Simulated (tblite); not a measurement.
C5H15BS: frequency calculation

- system: C5H15BS
- method: GFN2-xTB harmonic vibrations, gas phase (tblite 0.8.0)

It belongs to a series of runs on one base structure; here: constitutional isomer.

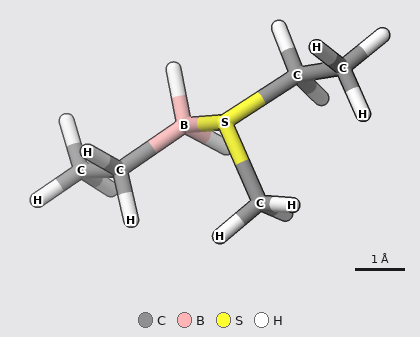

**Figure 1.** The input geometry (stick view, seen at a tilt). Bond lengths as drawn: B–C 1.62 Å, B–H 1.19 Å, B–S 2.01 Å, C–C 1.52 to 1.53 Å, C–H 1.08 to 1.10 Å and C–S 1.82 to 1.83 Å.

## The input
```
{"job": {"kind": "ir", "xc": "GFN2-xTB", "basis": "xTB"}, "charge": 0, "multiplicity": 1}
C     -3.553964     0.119926    -0.139054
C     -2.200603    -0.251738     0.468103
B     -0.985520     0.506155    -0.291854
S      0.691261     0.064157     0.727120
C      0.973889    -1.654063     0.204884
C      1.916948     0.916813    -0.335922
C      3.347513     0.689333     0.112446
H     -4.374026    -0.387765     0.369240
H     -3.581666    -0.152093    -1.192555
H     -3.715425     1.193235    -0.065869
H     -2.222897     0.007973     1.531606
H     -2.100887    -1.341703     0.419524
H     -0.748307     0.109139    -1.389721
H     -1.024824     1.690624    -0.202504
H      0.846106    -1.729023    -0.870466
H      1.966526    -1.970549     0.506972
H      0.226983    -2.259376     0.707058
H      1.651218     1.970443    -0.263831
H      1.752293     0.583914    -1.359756
H      3.637359    -0.351957    -0.003554
H      3.466938     0.969550     1.155934
H      4.020673     1.296390    -0.489434
```

The first line tells a small driver script what to run in tblite; the rest is the geometry in Å.

Run as:
```bash
OMP_NUM_THREADS=1 python <driver script> task.json out
```

## Log
```
mode    cm-1     km/mol
  1      43.2      0.58
  2      58.4      2.27
  3      64.5      1.52
  4      91.8      0.34
  5     144.9      0.81
  6     193.3      1.96
  7     203.2      1.16
  8     221.4      1.29
  9     233.0      0.78
 10     242.2      0.83
 11     282.0      1.49
 12     341.7      0.87
 13     485.0     23.94
 14     668.0      2.26
 15     673.8      1.86
 16     726.3     16.40
 17     778.9     14.32
 18     826.0     16.30
 19     861.3      6.16
 20     905.3      2.69
 21     929.5     13.96
 22     947.2      8.12
 23    1013.9     19.07
 24    1026.0    110.58
 25    1040.8     11.03
 26    1053.0     53.44
 27    1082.3     52.58
 28    1085.6     38.53
 29    1091.5      6.97
 30    1218.7      0.89
 31    1221.1     73.12
 32    1251.2     10.91
 33    1267.3      1.39
 34    1308.3      0.50
 35    1317.0      4.30
 36    1405.1      6.99
 37    1411.5      1.36
 38    1430.6      6.47
 39    1441.6      0.80
 40    1447.5     10.83
 41    1488.6      7.12
 42    1494.1      3.41
 43    1511.4      0.69
 44    1515.8      2.24
 45    1521.8      0.76
 46    2441.2    183.05
 47    2481.6    150.40
 48    2921.1     95.56
 49    2946.1     59.23
 50    2990.4     90.11
 51    2995.5      6.21
 52    3012.0      2.21
 53    3019.6     66.88
 54    3029.7     41.48
 55    3033.1     23.50
 56    3037.8      1.50
 57    3046.4     22.41
 58    3050.9     12.08
 59    3055.1      8.27
 60    3068.4      1.20
```

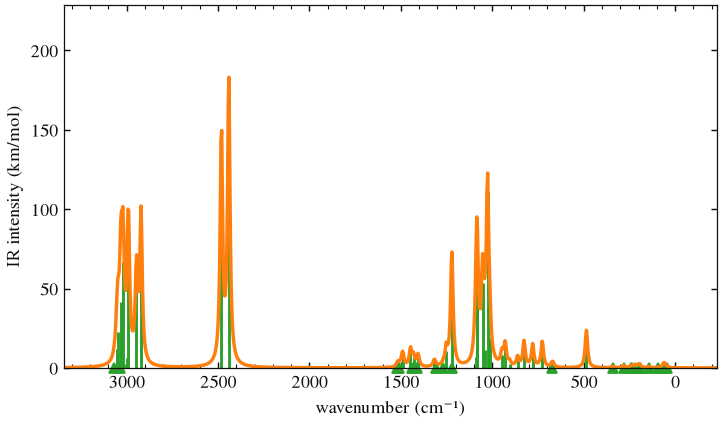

**Figure 2.** Harmonic infrared spectrum, unscaled: sticks (degenerate modes added up, dark ones marked on the axis) with a Lorentzian envelope of 16 cm⁻¹ full width, scaled to the tallest stick. 60 modes from 43 to 3068 cm⁻¹, none imaginary. The strongest line is at 2441 cm⁻¹ (183 km/mol).

## Results in brief

- outcome: converged
- total energy: −620.9956 eV
- zero-point energy: 119.6480 kcal/mol
- hardware: 1 CPU thread, shared host
- wall time: 0.89 s
- peak memory: 0.18 GiB

Hardware: one thread of Arm Neoverse V1. The machine was shared with other jobs.
